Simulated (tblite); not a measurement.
# Geometry relaxation, with input and output: C$_{4}$H$_{6}$O (part 1 of 2)

System: C$_{4}$H$_{6}$O, SMILES C=CC(C)=O.
Method: GFN2-xTB geometry optimisation, gas phase (tblite 0.8.0).

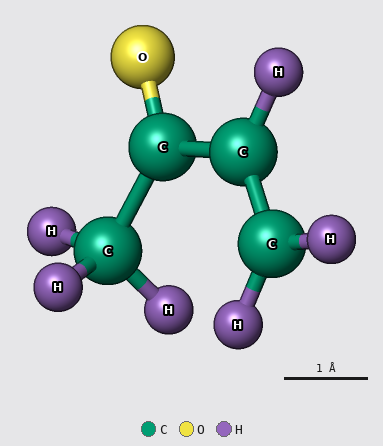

The structure as given in the input (ball-and-stick view, seen at a tilt).

## The input
```
{"job": {"kind": "relax", "xc": "GFN2-xTB", "basis": "xTB"}, "charge": 0, "multiplicity": 1}
C      1.461700    -0.749200    -0.395700
C      1.054100     0.473900    -0.008000
C     -0.340000     0.854900     0.290400
C     -1.450300    -0.149800     0.123800
O     -0.580900     2.010800     0.653200
H      0.762700    -1.573600    -0.549300
H      2.506200    -0.938600    -0.584500
H      1.787900     1.272900     0.145300
H     -2.402800     0.304400     0.384900
H     -1.291000    -0.996900     0.818900
H     -1.502000    -0.506100    -0.904700
```

The first line tells a small driver script what to run in tblite; the rest is the geometry in Å.

Run as:
```bash
OMP_NUM_THREADS=1 python <driver script> task.json out
```

## Output
```
step      E/eV     max force
  0    -425.46679    1.754
  1    -425.48709    1.861
  2    -425.51353    0.245
  3    -425.51705    0.214
  4    -425.52067    0.130
  5    -425.52149    0.099
  6    -425.52281    0.101
  7    -425.52327    0.077
  8    -425.52366    0.060
  9    -425.52395    0.055
 10    -425.52432    0.057
 11    -425.52468    0.052
 12    -425.52500    0.045
 13    -425.52525    0.050
 14    -425.52550    0.055
 15    -425.52576    0.048
 16    -425.52598    0.038
 17    -425.52612    0.026
 18    -425.52621    0.027
 19    -425.52629    0.024
 20    -425.52634    0.022
 21    -425.52638    0.020
 22    -425.52641    0.017
 23    -425.52645    0.017
 24    -425.52648    0.013
 25    -425.52650    0.009
```

## Trajectory as extended XYZ (Å, eV, eV/Å), 26 frames, from step=0 to step=25
```
11
Properties=species:S:1:pos:R:3:forces:R:3 step=0 energy=-425.46679
C     1.4617   -0.7492   -0.3957   -0.5770   0.7510   0.2050
C     1.0541    0.4739   -0.0080    0.4180  -0.9260  -0.1430
C    -0.3400    0.8549    0.2904   -0.2720   1.7020   0.3230
C    -1.4503   -0.1498    0.1238    0.1070  -0.4340   0.4180
O    -0.5809    2.0108    0.6532    0.2650  -1.4560  -0.3950
H     0.7627   -1.5736   -0.5493    0.3530   0.3600   0.0720
H     2.5062   -0.9386   -0.5845   -0.0920  -0.0890  -0.0010
H     1.7879    1.2729    0.1453   -0.3660  -0.2920  -0.0890
H    -2.4028    0.3044    0.3849    0.0410   0.1270  -0.0340
H    -1.2910   -0.9969    0.8189    0.0130   0.3230  -0.4940
H    -1.5020   -0.5061   -0.9047    0.1100  -0.0640   0.1380
11
Properties=species:S:1:pos:R:3:forces:R:3 step=1 energy=-425.48709
C     1.4534   -0.7385   -0.3928    0.2200  -0.5250  -0.2290
C     1.0600    0.4607   -0.0101   -0.2590   0.5610   0.3000
C    -0.3439    0.8792    0.2950    0.3700  -1.7120  -0.6300
C    -1.4488   -0.1560    0.1297    0.0490   0.1200   0.0560
O    -0.5771    1.9900    0.6475   -0.3240   1.5750   0.5220
H     0.7678   -1.5684   -0.5483    0.2150   0.2730   0.0570
H     2.5048   -0.9399   -0.5845   -0.3150  -0.0270   0.0460
H     1.7826    1.2687    0.1440   -0.2480  -0.2900  -0.0930
H    -2.4022    0.3062    0.3844    0.0690   0.0370  -0.0300
H    -1.2909   -0.9923    0.8118    0.0950   0.0200  -0.1960
H    -1.5004   -0.5070   -0.9027    0.1270  -0.0340   0.1980
11
Properties=species:S:1:pos:R:3:forces:R:3 step=2 energy=-425.51353
C     1.4543   -0.7417   -0.3944    0.0890  -0.0290  -0.0630
C     1.0585    0.4639   -0.0078   -0.1680   0.0410   0.1170
C    -0.3413    0.8678    0.2904   -0.0100   0.1130  -0.0150
C    -1.4483   -0.1557    0.1308    0.0280   0.1160  -0.0090
O    -0.5793    2.0006    0.6512    0.0290  -0.1340  -0.0310
H     0.7701   -1.5657   -0.5477    0.1100   0.1390   0.0290
H     2.5021   -0.9402   -0.5842   -0.1920  -0.0450   0.0240
H     1.7801    1.2659    0.1431   -0.1690  -0.1660  -0.0610
H    -2.4016    0.3067    0.3841    0.0770   0.0520  -0.0200
H    -1.2901   -0.9916    0.8095    0.0940  -0.0410  -0.1350
H    -1.4992   -0.5073   -0.9009    0.1110  -0.0460   0.1640
11
Properties=species:S:1:pos:R:3:forces:R:3 step=3 energy=-425.51705
C     1.4556   -0.7423   -0.3954   -0.0650   0.2010   0.0340
C     1.0560    0.4646   -0.0058   -0.0750  -0.1940   0.0120
C    -0.3411    0.8684    0.2896   -0.0350   0.0350  -0.0060
C    -1.4477   -0.1541    0.1310    0.0410   0.0730   0.0070
O    -0.5791    1.9997    0.6511    0.0070  -0.0160  -0.0030
H     0.7722   -1.5631   -0.5472    0.0430   0.0540   0.0110
H     2.4989   -0.9410   -0.5838   -0.0540  -0.0530   0.0010
H     1.7771    1.2630    0.1421   -0.1030  -0.0790  -0.0360
H    -2.4004    0.3076    0.3838    0.0510   0.0600  -0.0110
H    -1.2886   -0.9920    0.8069    0.0900  -0.0330  -0.1120
H    -1.4974   -0.5081   -0.8982    0.1000  -0.0490   0.1010
11
Properties=species:S:1:pos:R:3:forces:R:3 step=4 energy=-425.52067
C     1.4552   -0.7382   -0.3960   -0.0810  -0.0280   0.0000
C     1.0514    0.4607   -0.0030   -0.0490   0.0360   0.0170
C    -0.3415    0.8687    0.2878   -0.0870   0.0650   0.0710
C    -1.4459   -0.1508    0.1318    0.0230  -0.0050   0.0220
O    -0.5791    1.9995    0.6515    0.0230   0.0060  -0.0160
H     0.7761   -1.5582   -0.5462   -0.0550  -0.0570  -0.0150
H     2.4934   -0.9432   -0.5832    0.0850  -0.0290  -0.0150
H     1.7706    1.2571    0.1398   -0.0240   0.0240   0.0010
H    -2.3976    0.3102    0.3830    0.0080   0.0620   0.0060
H    -1.2845   -0.9929    0.8007    0.0820  -0.0260  -0.0450
H    -1.4926   -0.5102   -0.8923    0.0750  -0.0480  -0.0240
11
Properties=species:S:1:pos:R:3:forces:R:3 step=5 energy=-425.52149
C     1.4540   -0.7382   -0.3961   -0.0340  -0.0010   0.0070
C     1.0498    0.4608   -0.0022   -0.0280  -0.0110  -0.0040
C    -0.3428    0.8693    0.2885   -0.0410   0.0210   0.0510
C    -1.4453   -0.1503    0.1322   -0.0050  -0.0140   0.0050
O    -0.5788    1.9999    0.6514   -0.0020   0.0640   0.0040
H     0.7759   -1.5583   -0.5462   -0.0680  -0.0700  -0.0170
H     2.4938   -0.9440   -0.5834    0.0350  -0.0140  -0.0070
H     1.7692    1.2565    0.1395   -0.0120   0.0390   0.0060
H    -2.3971    0.3115    0.3830    0.0110   0.0430   0.0040
H    -1.2827   -0.9935    0.7991    0.0760  -0.0240  -0.0270
H    -1.4908   -0.5113   -0.8917    0.0690  -0.0340  -0.0210
11
Properties=species:S:1:pos:R:3:forces:R:3 step=6 energy=-425.52281
C     1.4519   -0.7381   -0.3963   -0.0050  -0.0280   0.0040
C     1.0461    0.4605   -0.0009    0.0330  -0.0340  -0.0220
C    -0.3456    0.8711    0.2909    0.0350  -0.0190   0.0080
C    -1.4447   -0.1496    0.1329   -0.0240  -0.0220  -0.0130
O    -0.5785    2.0024    0.6514   -0.0360   0.0920   0.0230
H     0.7739   -1.5600   -0.5467   -0.0380  -0.0350  -0.0100
H     2.4942   -0.9457   -0.5836   -0.0560   0.0170   0.0080
H     1.7661    1.2563    0.1389   -0.0130   0.0360   0.0110
H    -2.3955    0.3150    0.3830    0.0050  -0.0050  -0.0010
H    -1.2772   -0.9952    0.7953    0.0490  -0.0070   0.0050
H    -1.4854   -0.5140   -0.8908    0.0490   0.0040  -0.0130
11
Properties=species:S:1:pos:R:3:forces:R:3 step=7 energy=-425.52327
C     1.4507   -0.7388   -0.3964   -0.0040  -0.0250   0.0060
C     1.0450    0.4601   -0.0006    0.0320  -0.0240  -0.0160
C    -0.3465    0.8721    0.2922    0.0440  -0.0070  -0.0060
C    -1.4446   -0.1496    0.1330   -0.0020  -0.0080  -0.0110
O    -0.5788    2.0043    0.6516   -0.0310   0.0450   0.0140
H     0.7725   -1.5613   -0.5471   -0.0230  -0.0190  -0.0060
H     2.4936   -0.9461   -0.5836   -0.0740   0.0190   0.0090
H     1.7645    1.2567    0.1389   -0.0100   0.0250   0.0090
H    -2.3948    0.3164    0.3829    0.0000  -0.0280  -0.0050
H    -1.2740   -0.9961    0.7938    0.0320   0.0030   0.0150
H    -1.4822   -0.5151   -0.8907    0.0370   0.0190  -0.0100
11
Properties=species:S:1:pos:R:3:forces:R:3 step=8 energy=-425.52366
C     1.4493   -0.7399   -0.3963   -0.0230  -0.0110   0.0100
C     1.0446    0.4594   -0.0006    0.0130   0.0010  -0.0020
C    -0.3467    0.8734    0.2934    0.0290   0.0070  -0.0150
C    -1.4444   -0.1497    0.1330    0.0280   0.0080  -0.0030
O    -0.5795    2.0064    0.6519   -0.0130  -0.0150  -0.0010
H     0.7708   -1.5627   -0.5476   -0.0130  -0.0040  -0.0010
H     2.4918   -0.9462   -0.5835   -0.0590   0.0100   0.0040
H     1.7628    1.2576    0.1390   -0.0030   0.0060   0.0040
H    -2.3942    0.3170    0.3828   -0.0020  -0.0470  -0.0080
H    -1.2705   -0.9967    0.7927    0.0150   0.0150   0.0180
H    -1.4786   -0.5157   -0.8908    0.0250   0.0310  -0.0050
11
Properties=species:S:1:pos:R:3:forces:R:3 step=9 energy=-425.52395
C     1.4477   -0.7409   -0.3960   -0.0340   0.0040   0.0110
C     1.0447    0.4591   -0.0006   -0.0070   0.0200   0.0090
C    -0.3462    0.8742    0.2939    0.0060   0.0120  -0.0160
C    -1.4437   -0.1497    0.1329    0.0410   0.0120   0.0020
O    -0.5802    2.0075    0.6521    0.0040  -0.0430  -0.0100
H     0.7694   -1.5639   -0.5479   -0.0110   0.0030   0.0030
H     2.4897   -0.9461   -0.5833   -0.0330  -0.0020  -0.0020
H     1.7618    1.2583    0.1391    0.0070  -0.0070   0.0000
H    -2.3939    0.3166    0.3826    0.0020  -0.0540  -0.0110
H    -1.2679   -0.9969    0.7923    0.0070   0.0220   0.0160
H    -1.4758   -0.5155   -0.8911    0.0180   0.0330  -0.0020
11
Properties=species:S:1:pos:R:3:forces:R:3 step=10 energy=-425.52432
C     1.4450   -0.7421   -0.3954   -0.0380   0.0220   0.0090
C     1.0446    0.4590   -0.0006   -0.0290   0.0350   0.0170
C    -0.3455    0.8754    0.2942   -0.0240   0.0130  -0.0100
C    -1.4419   -0.1495    0.1328    0.0400   0.0070   0.0050
O    -0.5811    2.0084    0.6522    0.0210  -0.0500  -0.0130
H     0.7672   -1.5653   -0.5483   -0.0130   0.0130   0.0090
H     2.4861   -0.9459   -0.5832    0.0020  -0.0190  -0.0080
H     1.7606    1.2592    0.1394    0.0200  -0.0210  -0.0050
H    -2.3934    0.3146    0.3820    0.0080  -0.0550  -0.0120
H    -1.2644   -0.9965    0.7923    0.0020   0.0240   0.0110
H    -1.4717   -0.5145   -0.8915    0.0120   0.0290  -0.0010
11
Properties=species:S:1:pos:R:3:forces:R:3 step=11 energy=-425.52468
C     1.4417   -0.7428   -0.3946   -0.0250   0.0310   0.0020
C     1.0443    0.4593   -0.0004   -0.0360   0.0340   0.0170
C    -0.3449    0.8764    0.2941   -0.0420   0.0110   0.0000
C    -1.4396   -0.1494    0.1328    0.0230  -0.0050   0.0030
O    -0.5819    2.0089    0.6522    0.0250  -0.0260  -0.0090
H     0.7646   -1.5665   -0.5484   -0.0170   0.0250   0.0150
H     2.4822   -0.9461   -0.5832    0.0240  -0.0300  -0.0110
H     1.7600    1.2598    0.1396    0.0300  -0.0290  -0.0090
H    -2.3928    0.3115    0.3812    0.0080  -0.0450  -0.0110
H    -1.2608   -0.9956    0.7926    0.0020   0.0170   0.0060
H    -1.4674   -0.5128   -0.8920    0.0070   0.0170  -0.0040
11
Properties=species:S:1:pos:R:3:forces:R:3 step=12 energy=-425.52500
C     1.4385   -0.7429   -0.3938   -0.0020   0.0270  -0.0060
C     1.0434    0.4601    0.0001   -0.0240   0.0190   0.0080
C    -0.3449    0.8773    0.2940   -0.0370   0.0090   0.0110
C    -1.4372   -0.1493    0.1327   -0.0030  -0.0150  -0.0020
O    -0.5822    2.0092    0.6522    0.0150   0.0130   0.0000
H     0.7619   -1.5671   -0.5483   -0.0210   0.0350   0.0200
H     2.4788   -0.9467   -0.5833    0.0260  -0.0320  -0.0090
H     1.7599    1.2598    0.1396    0.0330  -0.0300  -0.0090
H    -2.3921    0.3077    0.3803    0.0010  -0.0300  -0.0070
H    -1.2575   -0.9945    0.7931    0.0070   0.0030   0.0040
H    -1.4633   -0.5108   -0.8925    0.0050   0.0020  -0.0100
11
Properties=species:S:1:pos:R:3:forces:R:3 step=13 energy=-425.52525
C     1.4362   -0.7424   -0.3934    0.0170   0.0140  -0.0130
C     1.0424    0.4610    0.0005   -0.0030   0.0010  -0.0020
C    -0.3455    0.8781    0.2940   -0.0170   0.0080   0.0160
C    -1.4355   -0.1496    0.1325   -0.0200  -0.0170  -0.0050
O    -0.5823    2.0097    0.6522   -0.0010   0.0410   0.0080
H     0.7596   -1.5667   -0.5477   -0.0220   0.0400   0.0210
H     2.4766   -0.9477   -0.5836    0.0130  -0.0250  -0.0050
H     1.7606    1.2591    0.1394    0.0290  -0.0240  -0.0070
H    -2.3916    0.3042    0.3794   -0.0120  -0.0150  -0.0030
H    -1.2550   -0.9936    0.7936    0.0110  -0.0110   0.0020
H    -1.4601   -0.5093   -0.8930    0.0050  -0.0110  -0.0140
11
Properties=species:S:1:pos:R:3:forces:R:3 step=14 energy=-425.52550
C     1.4344   -0.7417   -0.3933    0.0280   0.0000  -0.0140
C     1.0413    0.4619    0.0010    0.0200  -0.0130  -0.0100
C    -0.3464    0.8791    0.2944    0.0100   0.0090   0.0160
C    -1.4341   -0.1501    0.1323   -0.0260  -0.0110  -0.0060
O    -0.5823    2.0108    0.6524   -0.0180   0.0500   0.0130
H     0.7569   -1.5655   -0.5468   -0.0220   0.0390   0.0190
H     2.4748   -0.9493   -0.5839   -0.0040  -0.0150   0.0000
H     1.7618    1.2580    0.1391    0.0210  -0.0120  -0.0030
H    -2.3914    0.3005    0.3785   -0.0260  -0.0030   0.0010
H    -1.2523   -0.9930    0.7941    0.0140  -0.0210  -0.0020
H    -1.4571   -0.5081   -0.8938    0.0040  -0.0210  -0.0120
```

The GFN2-xTB geometry optimisation behind this (11 atoms in its input) took 0.07 s of wall time on one thread of Intel Xeon Platinum 8488C, with a peak memory of 0.18 GiB. The host was shared with other jobs.
